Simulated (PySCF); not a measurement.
Excited-state calculation, with input and output: C4H11InO

C4H11InO (In(THF)H3), computed with TDDFT CAM-B3LYP/def2-SVPD, vertical, gas phase, core orbitals frozen in the response (PySCF 2.14.0).

The geometry comes from this level: PBE0-D3(BJ)/def2-SVP. It belongs to a series of runs on one base structure; here: donor: NH3 to THF.

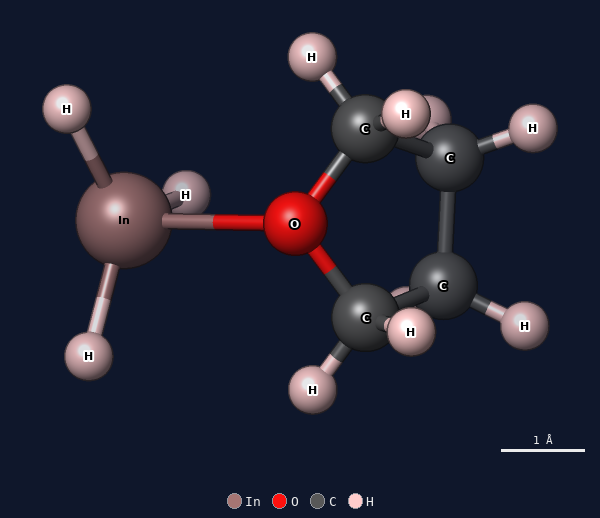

The input geometry (ball-and-stick view, seen on its broad side). Sticks mark near contacts. Bond lengths as drawn: C–C 1.53 to 1.54 Å, C–H 1.10 to 1.11 Å, C–O 1.42 to 1.43 Å, H–In 1.74 to 1.75 Å and In–O 2.38 Å.

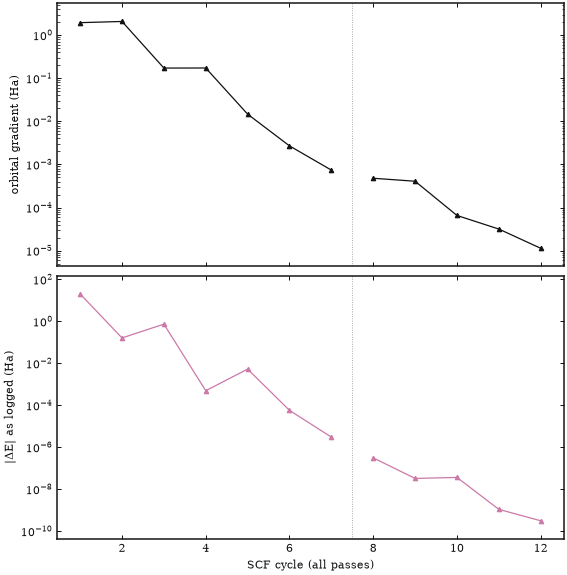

Convergence of the self-consistent field: orbital gradient and size of the energy change against the SCF cycle. The dotted line marks the change from a coarse to the final integration grid. The first 7 cycles use a coarse grid, the final grid takes over at cycle 8, and the field converges after 12 cycles in all.

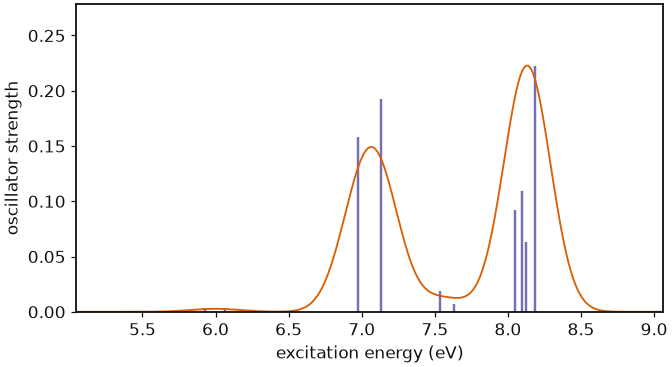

Computed excitations as sticks (degenerate states added up, dark ones marked on the axis), with a Gaussian envelope of 0.35 eV full width at half maximum, scaled to the tallest. Of the 10 states the lowest lies at 5.93 eV (f = 0.003); the strongest line is at 8.18 eV, or 151 nm (f = 0.223).

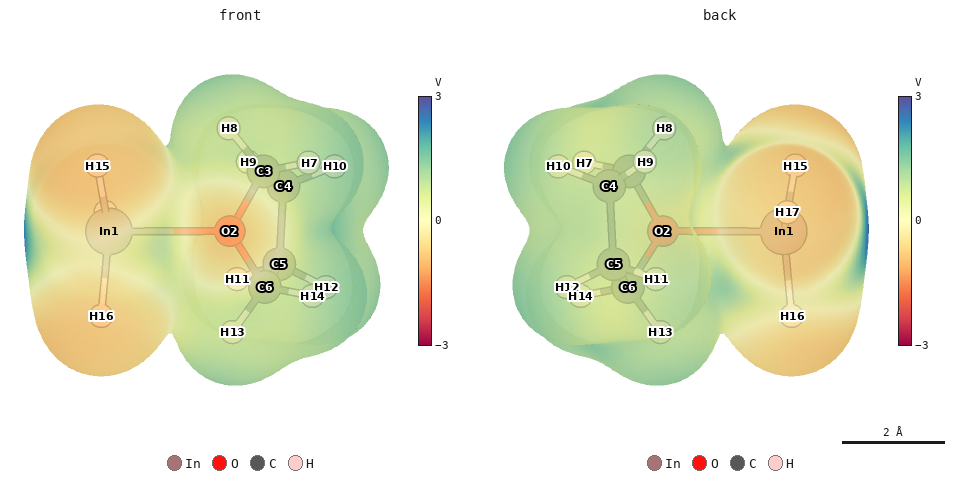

The molecular electrostatic potential painted on the density surface at 0.004 e/bohr³, seen at a tilt and from behind; red is negative and blue positive. A positive charge is drawn to the negative regions and a negative charge to the positive ones.

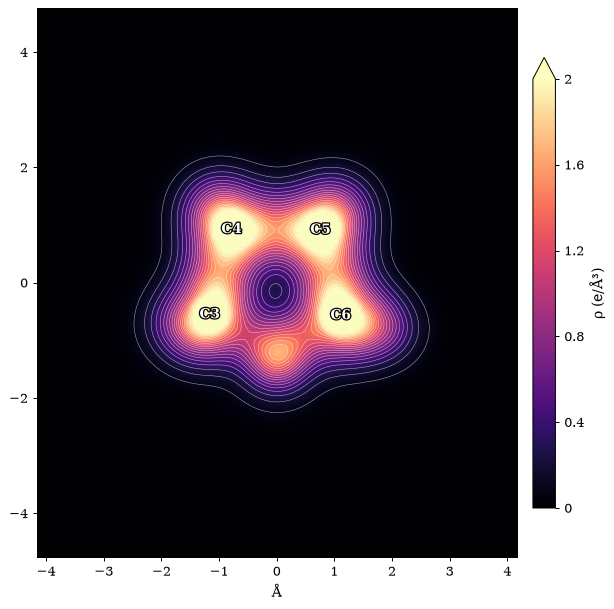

Electron density on the plane of atoms C4, C5 and C6. The section cuts through C sites.

The input and output of the run follow.

## The input
```
{"job": {"kind": "uv", "xc": "CAM-B3LYP", "basis": "def2-SVPD", "ip": false, "nstates": 10}, "charge": 0, "multiplicity": 1}
In     0.276780     0.409263    -2.537230
O      0.520933     0.751127    -0.197876
C      1.215126    -0.252111     0.538698
C      0.127583    -1.149263     1.139458
C     -1.151134    -0.290717     1.056870
C     -0.645427     1.059588     0.559041
H      1.814663     0.242700     1.322860
H      1.899878    -0.763732    -0.151100
H      0.013954    -2.073798     0.557101
H      0.377641    -1.435381     2.170864
H     -1.855316    -0.720573     0.330574
H     -1.673298    -0.202504     2.019695
H     -1.340103     1.600689    -0.097010
H     -0.357507     1.722847     1.394707
H      1.971491     0.456224    -2.916896
H     -0.739780     1.799175    -2.781567
H     -0.483995    -1.154135    -2.347941
```

The first line tells a small driver script what to run in PySCF; the rest is the geometry in Å.

Command:
```bash
OMP_NUM_THREADS=1 python <driver script> task.json out
```

## What the program printed
```
coarse grid: 61184 points
cycle   1  E = -423.1494247326  dE = -2.031e+01  |g| = 1.945e+00  |ddm| = 1.622e+01
cycle   2  E = -423.3119152709  dE = -1.625e-01  |g| = 2.074e+00  |ddm| = 1.098e+01
cycle   3  E = -424.0512810375  dE = -7.394e-01  |g| = 1.721e-01  |ddm| = 3.671e+00
cycle   4  E = -424.0517748631  dE = -4.938e-04  |g| = 1.727e-01  |ddm| = 3.382e-01
cycle   5  E = -424.0570900480  dE = -5.315e-03  |g| = 1.469e-02  |ddm| = 1.936e-01
cycle   6  E = -424.0571472036  dE = -5.716e-05  |g| = 2.697e-03  |ddm| = 3.867e-02
cycle   7  E = -424.0571502433  dE = -3.040e-06  |g| = 7.396e-04  |ddm| = 1.079e-02
final grid: 129176 points
cycle   8  E = -424.0571465127  dE = -3.106e-07  |g| = 4.784e-04  |ddm| = 1.215e-02
cycle   9  E = -424.0571465453  dE = -3.258e-08  |g| = 4.079e-04  |ddm| = 2.298e-03
cycle  10  E = -424.0571465815  dE = -3.623e-08  |g| = 6.556e-05  |ddm| = 8.893e-04
cycle  11  E = -424.0571465826  dE = -1.092e-09  |g| = 3.174e-05  |ddm| = 1.578e-04
cycle  12  E = -424.0571465829  dE = -3.112e-10  |g| = 1.136e-05  |ddm| = 7.604e-05
converged SCF energy = -424.0571465829

Static polarisability (au): isotropic 91.244, principal 83.959 93.104 96.669

Singlet excitations
state   eV       nm        f      main configurations
  1   5.9288    209.1   0.00303   H->L 0.92
  2   6.0639    204.5   0.00312   H-1->L 0.92
  3   6.9761    177.7   0.15856   H->L+1 0.86
  4   7.1328    173.8   0.19236   H-1->L+1 0.85
  5   7.5329    164.6   0.01860   H->L+3 0.34, H-1->L+5 0.31, H->L+6 0.18
  6   7.6342    162.4   0.00712   H-2->L 0.76
  7   8.0493    154.0   0.09175   H->L+5 0.51, H->L+2 0.20
  8   8.0948    153.2   0.10959   H-1->L+5 0.26, H->L+3 0.18, H->L+2 0.13
  9   8.1228    152.6   0.06290   H->L+5 0.34, H-1->L+5 0.16, H->L+2 0.11
 10   8.1840    151.5   0.22272   H-1->L+3 0.42, H->L+2 0.17, H-1->L+6 0.16

Triplet excitations (Tamm-Dancoff, eV): 5.4882 5.5877 6.3326 6.4245
```

## Key numbers

- outcome: converged
- total energy: −424.057147 hartree
- HOMO: −8.68 eV
- LUMO: 0.52 eV
- dipole moment: 4.20 D
- mean polarisability: 91.24 a.u.
- lowest singlet excitation: 5.93 eV
- hardware: 1 CPU thread, shared host
- wall time: 66 s
- peak memory: 1.2 GiB

Spin–orbit coupling is left out, which matters for the heavy atoms.

Hardware used: one thread of Arm Neoverse V1. The machine was shared with other jobs.
